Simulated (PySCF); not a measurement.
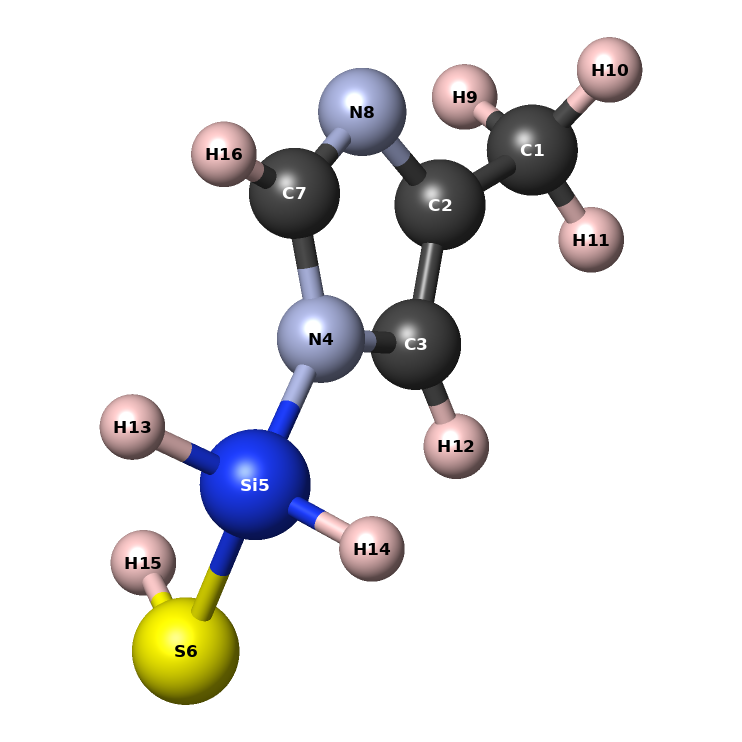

Every bond is drawn as one stick. Computed geometry: GFN2-xTB optimisation. No frequency run is at hand to confirm it as a minimum. Computed with PBE0/pcSseg-1 (PySCF 2.14.0).

Question. Which bond between heavy atoms has the highest Mayer bond order?

Answer. C7–N8, 1.68, at a length of 1.292 Å.

List the Mayer bond orders of C1–C2, C2–C3, C2–N8, C3–N4, N4–Si5, N4–C7, Si5–S6, C7–N8 (bonds between heavy atoms, one of each equivalent set).

| bond | Mayer order | length (Å) |
| --- | --- | --- |
| C1–C2 | 1.08 | 1.486 |
| C2–C3 | 1.55 | 1.361 |
| C2–N8 | 1.29 | 1.373 |
| C3–N4 | 1.07 | 1.381 |
| N4–Si5 | 0.83 | 1.744 |
| N4–C7 | 1.13 | 1.367 |
| Si5–S6 | 1.03 | 2.144 |
| C7–N8 | 1.68 | 1.292 |

The geometry is semi-empirical. Around Si such bond lengths and angles can be off by a tenth of an ångström or more and by several degrees, and values that hang on the shape move with them.

The PBE0/pcSseg-1 NMR shielding run behind this (16 atoms in its input) took 33 s (wall time) on one thread of Arm Neoverse V2, with a peak memory of 0.84 GiB. The host was shared with other jobs.
